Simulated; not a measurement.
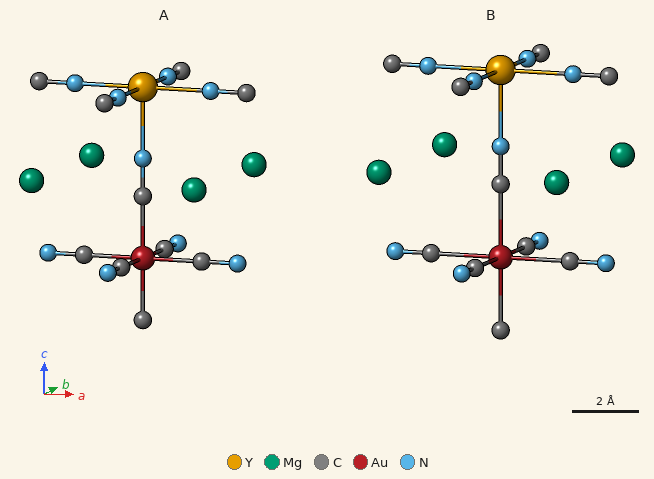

Two geometries of solid YMg$_{2}$AuC$_{6}$N$_{6}$ (a generated structure, set up in Fm-3m) (coarse preliminary run), drawn at one scale. One is the start of a relaxation, the other its converged end. Style: ball-and-stick. Shown: the atoms within 5.0 Å of the atom that moves most (axes of the conventional cell (4 times the calculation's cell) (origin shifted)), slightly off an axis. Lengths and directions refer to the drawn axes.

Method: DFT PBE, scalar-relativistic, plane waves, PAW. (plane-wave cutoff 420 eV; k-point mesh 4 × 4 × 4; occupations gaussian; smearing width 0.1 eV; collinear spin; cell and atoms relaxed; force threshold 0.04 eV/Å; at most 70 steps)

> Which geometry has the lower energy?

Structure B is the relaxed one. The largest moves relative to the cell, 0.17 Å, are those of C atoms. Largest moves by element: C 0.17 Å, N 0.06 Å. Mg and Au and Y stay in place. Cell: a = b = c 10.594 → 11.594 Å (+9.4 %). Volume +31.1 %. Near-neighbour distances that change, for instance: Au–C 1.917 → 2.264 Å, N–Y 2.210 → 2.363 Å, C–Y 3.380 → 3.533 Å. The space group stays Fm-3m (No. 225). After 6 accepted moves (8 points after the start) the energy has fallen by 364 meV per atom. Largest force component: 4.1 eV/Å at the start, 0.034 eV/Å at the end. The pressure goes from 15.54 to 0.33 GPa. At 2 points the geometry stayed and the basis and grid were re-selected for the new cell (energy shift of 27.0 meV per atom at most each time). The run may lie on a higher electronic state than the lowest, so the end point isn't shown to be the ground-state structure.

Timing: the PBE cell relaxation behind this (16 atoms in its input) took 3 min of wall time on one thread of Intel Xeon 6975P-C (Granite Rapids), with a peak memory of 1 GiB. Command: `dft run input.yaml --threads 1 --pin off --max-ram 2560MiB --backend cpu --events-out ev --progress --plain --runs-dir out`. The host was shared, so the time is rough. The program was a development build.
